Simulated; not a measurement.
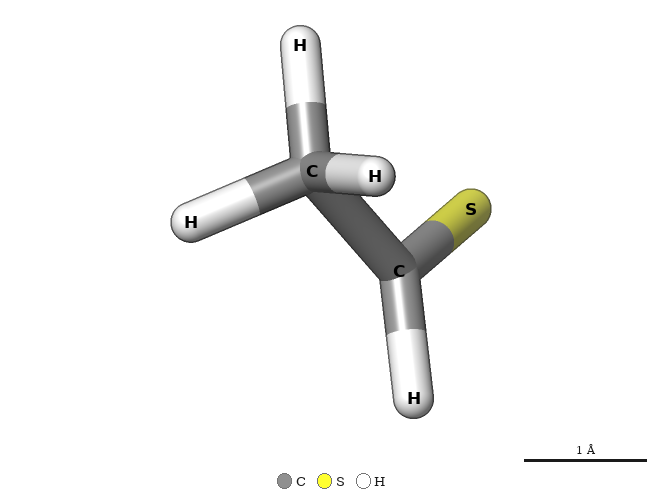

Source: calculation with the program.

Stick drawing of a structure.

Description:

The molecule is C₂H₄S. Its SMILES string is `CC=S`. It has no ring. The point group is Cs. Coordination: 1 C tetrahedral; 1 C trigonal planar.

Cost: the PBE0-D4/def2-TZVP relaxation behind this (7 atoms in its input) needed 28 s (wall time) on 2 threads of Intel Xeon Platinum 8259CL. The host was shared with other jobs. The program was a development build.
